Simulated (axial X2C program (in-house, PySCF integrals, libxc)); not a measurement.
**Relativistic diatomic calculation for AcH⁺**

AcH⁺, single determinant with Ω = 3/2 (not the lowest found). The distance is the PBE0 minimum at charge 1. Computed at this level: expectation values, HF and Kohn-Sham, two-component X2C with atomic mean-field Coulomb and Gaunt terms, Ac dyall-cv3z, H dyall-v3z (cores contracted) (axial X2C program (in-house, PySCF integrals, libxc)).

## Key numbers

| quantity | value |
| --- | --- |
| outcome | converged; the levels of theory disagree widely |
| hardware | 1 thread of Arm Neoverse V1, 24 GiB of memory available, shared host |
| wall time | 3.7 s |
| peak memory | 0.38 GiB |

## The input
```
{"zs": [89, 1], "q": 1, "bas": ["dyall-cv3z", "dyall-v3z"], "r0": 2.18, "levels": ["PBE0", "HF", "PBE", "B3LYP", "BP86"], "nst": 2}
```

The line is the task of a batch: nuclear charges, charge, bases, the levels to run, a first guess of the distance and further settings. This report covers the levels named above. The log is that of the reference distance, started from orbitals converged before.

The run was one of a batch that the task file lists, launched with:
```bash
python <driver script> task.json out
```

## Log
```
two-component X2C + atomic mean field  PBE0
basis functions 219  fitting functions 1036  grid points 5061
iter        total energy     max residual
   1     -25732.596342876     7.91e-06
   2     -25732.596342878     6.62e-06
converged
one-electron -34971.20410023  Coulomb 9700.32296017  exact exchange -112.56436895  xc functional -344.69267615  nuclear repulsion 22.64267874  atomic mean-field constant -27.10083645
```

## Expectation values by level of theory

```csv
quantity,PBE0,HF,PBE,B3LYP,BP86
effective field for an electron dipole moment (GV/cm),3.36,6.64,2.39,2.78,1.94
field gradient at the first nucleus (a.u.),−1.48,−1.47,−1.67,−1.70,−1.68
field gradient at the second nucleus (a.u.),0.0589,0.0651,0.0584,0.0600,0.0587
"A∥/gI, first nucleus (MHz)",917,884,907,843,809
"A∥/gI, second nucleus (MHz)",1.45,1.29,1.65,0.819,1.66
```

Each column comes from one determinant, in a basis with contracted cores. The levels disagree widely: the effective field runs from 1.94 to 6.64 GV/cm. They may not all have settled in the same state, and these values aren't reliable properties of the molecule.

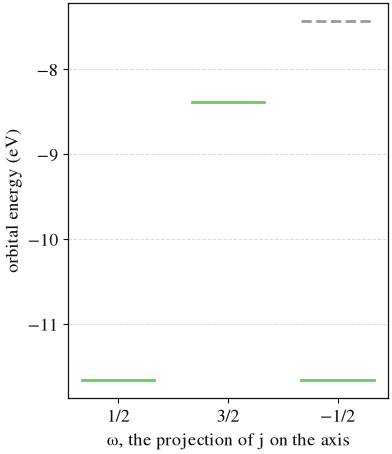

*Orbital energies (PBE0) near the frontier at 2.08 Å, filled (solid) and empty (dashed).*

The highest filled spinor (3/2; 100 % Ac d) lies at −8.38 eV, the lowest empty one (−1/2; 65 % Ac s, 28 % Ac d) at −7.43 eV.
